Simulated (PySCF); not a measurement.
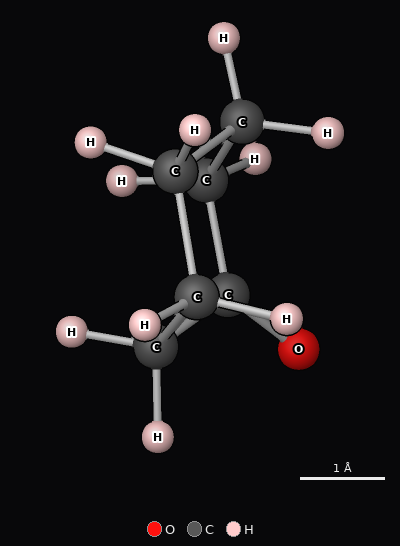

**Figure 1.** The input geometry (ball-and-stick view, seen at an oblique angle). Bond lengths as drawn: C–C 1.42 to 1.56 Å, C–H 1.04 to 1.13 Å and C–O 1.24 Å.

# Run report: C6H10O, spin–spin coupling calculation

System: C6H10O (cyclohexanone).
Method: B3LYP/pcseg-1 H:pcJ-1 indirect spin-spin coupling, non-relativistic, gas phase (PySCF 2.14.0).

The geometry comes from this level: GFN2-xTB, MD frame at 2475 fs, 500 K.

Input:
```
{"job": {"kind": "j", "xc": "B3LYP", "basis": {"default": "pcseg-1", "H": "pcJ-1"}, "nuclei": ["H"]}, "charge": 0, "multiplicity": 1}
O      1.716616    -3.569886    -2.944564
C      1.398953    -2.647486    -2.184699
C      2.295460    -1.414326    -1.965564
C      1.611207    -0.243373    -2.654937
C      0.262740    -0.118145    -1.920875
C     -0.598360    -1.412172    -2.068889
C      0.173892    -2.571931    -1.475810
H      3.314875    -1.642324    -2.284192
H      2.449897    -1.337313    -0.917228
H      2.154628     0.694749    -2.473254
H      1.509830    -0.450300    -3.760884
H     -0.258151     0.755949    -2.289554
H      0.257968    -0.033914    -0.810244
H     -0.800705    -1.505562    -3.117533
H     -1.481208    -1.348978    -1.523418
H      0.501964    -2.547779    -0.474391
H     -0.287367    -3.526771    -1.648532
```

The first line tells a small driver script what to run in PySCF; the rest is the geometry in Å.

Run on 1 CPU thread, shared host.

Launched with:
```bash
OMP_NUM_THREADS=1 python <driver script> task.json out
```

What the program printed:
```
coarse grid: 13808 points
cycle   1  E = -309.6052481549  dE =  9.948e-01  |g| = 8.080e-01  |ddm| = 3.630e+00
cycle   2  E = -309.1616811429  dE =  4.436e-01  |g| = 1.690e+00  |ddm| = 3.208e+00
cycle   3  E = -309.7349887415  dE = -5.733e-01  |g| = 2.347e-01  |ddm| = 2.514e+00
cycle   4  E = -309.7473638018  dE = -1.238e-02  |g| = 7.315e-02  |ddm| = 2.770e-01
cycle   5  E = -309.7485758961  dE = -1.212e-03  |g| = 1.316e-02  |ddm| = 8.083e-02
cycle   6  E = -309.7486121950  dE = -3.630e-05  |g| = 4.418e-03  |ddm| = 1.649e-02
cycle   7  E = -309.7486165360  dE = -4.341e-06  |g| = 1.118e-03  |ddm| = 5.215e-03
final grid: 132176 points
cycle   8  E = -309.8165590394  dE = -5.117e-05  |g| = 7.707e-03  |ddm| = 3.471e-02
cycle   9  E = -309.8165260929  dE =  3.295e-05  |g| = 1.474e-02  |ddm| = 1.894e-02
cycle  10  E = -309.8165716767  dE = -4.558e-05  |g| = 2.418e-03  |ddm| = 1.425e-02
cycle  11  E = -309.8165728481  dE = -1.171e-06  |g| = 2.408e-04  |ddm| = 2.467e-03
cycle  12  E = -309.8165728606  dE = -1.255e-08  |g| = 7.517e-05  |ddm| = 3.775e-04
cycle  13  E = -309.8165728618  dE = -1.220e-09  |g| = 2.627e-05  |ddm| = 1.029e-04
cycle  14  E = -309.8165728620  dE = -1.744e-10  |g| = 3.370e-06  |ddm| = 3.005e-05
```

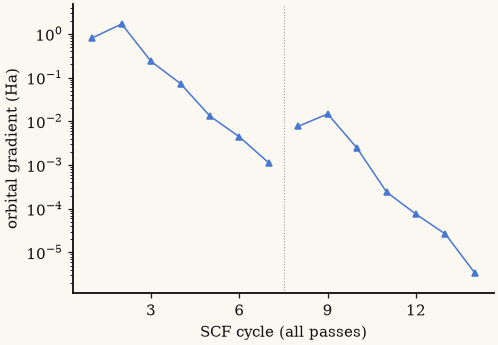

**Figure 2.** Convergence of the self-consistent field: orbital gradient against the SCF cycle. The dotted line marks the change from a coarse to the final integration grid. The first 7 cycles use a coarse grid, the final grid takes over at cycle 8, and the field converges after 14 cycles in all.

```
converged SCF energy = -309.8165728620

Indirect spin-spin couplings (Hz)
  i      j    bonds     total        FC       PSO       DSO        SD
  7 H    8 H    2    -19.627   -19.741     1.383    -1.269         -
  7 H    9 H    3      3.426     3.585     0.429    -0.588         -
  7 H   10 H    3      3.350     3.443     0.362    -0.456         -
  7 H   11 H    4      2.221     2.758     1.285    -1.822         -
  7 H   12 H    4     -0.657    -0.212     1.018    -1.463         -
  7 H   13 H    5     -0.372     0.046     0.882    -1.300         -
  7 H   14 H    5     -0.559     0.022     1.270    -1.852         -
  7 H   16 H    4      2.058     2.676     1.252    -1.871         -
  8 H    9 H    3      4.137     4.246     0.358    -0.467         -
  8 H   10 H    3     15.416    16.303     1.779    -2.666         -
  8 H   12 H    4      0.327    -0.192    -1.012     1.531         -
  8 H   13 H    5     -0.577    -0.075     1.091    -1.594         -
  8 H   14 H    5     -0.206     0.121     0.769    -1.097         -
  8 H   15 H    4      2.341     1.623    -1.532     2.250         -
  9 H   10 H    2    -10.675   -10.238     1.770    -2.207         -
  9 H   11 H    3      3.903     3.915     0.101    -0.113         -
  9 H   12 H    3      2.742     2.898     0.377    -0.533         -
  9 H   13 H    4     -0.688    -0.234     0.968    -1.422         -
  9 H   14 H    4      1.702     2.209     1.230    -1.737         -
  9 H   16 H    5      0.200     0.758     1.236    -1.795         -
 10 H   11 H    3      2.398     2.517     0.362    -0.481         -
 10 H   12 H    3     16.519    17.357     1.663    -2.501         -
 10 H   13 H    4      0.188    -0.287    -1.049     1.524         -
 10 H   14 H    4     -0.772    -0.265     1.058    -1.565         -
 10 H   15 H    5     -0.611    -0.116     1.057    -1.552         -
 10 H   16 H    5     -0.169     0.192     0.762    -1.123         -
 11 H   12 H    2    -15.433   -15.185     1.600    -1.848         -
 11 H   13 H    3      3.122     3.129     0.156    -0.164         -
 11 H   14 H    3      2.801     2.951     0.420    -0.570         -
 11 H   15 H    4     -0.636    -0.151     1.086    -1.571         -
 11 H   16 H    4      1.224     1.741     1.284    -1.800         -
 12 H   13 H    3      7.715     8.593     1.726    -2.603         -
 12 H   14 H    3      3.424     3.238    -0.229     0.416         -
 12 H   15 H    4      0.297    -0.231    -1.052     1.581         -
 12 H   16 H    4     -0.642    -0.209     1.071    -1.503         -
 13 H   14 H    2    -11.585   -11.038     2.120    -2.667         -
 13 H   15 H    3     16.385    17.289     1.955    -2.859         -
 13 H   16 H    3      4.112     4.146     0.324    -0.358         -
 14 H   15 H    3      5.248     5.383     0.503    -0.637         -
 14 H   16 H    3      3.522     3.639     0.389    -0.506         -
 15 H   16 H    2    -12.637   -12.427     1.860    -2.069         -
```

Key numbers:

| quantity | value |
| --- | --- |
| outcome | converged |
| total energy | −309.816573 hartree |
| HOMO | −6.59 eV |
| LUMO | −0.58 eV |
| dipole moment | 3.36 D |
| wall time | 33 s |
| peak memory | 0.89 GiB |

Hardware: one thread of Arm Neoverse V1. The machine was shared with other jobs.
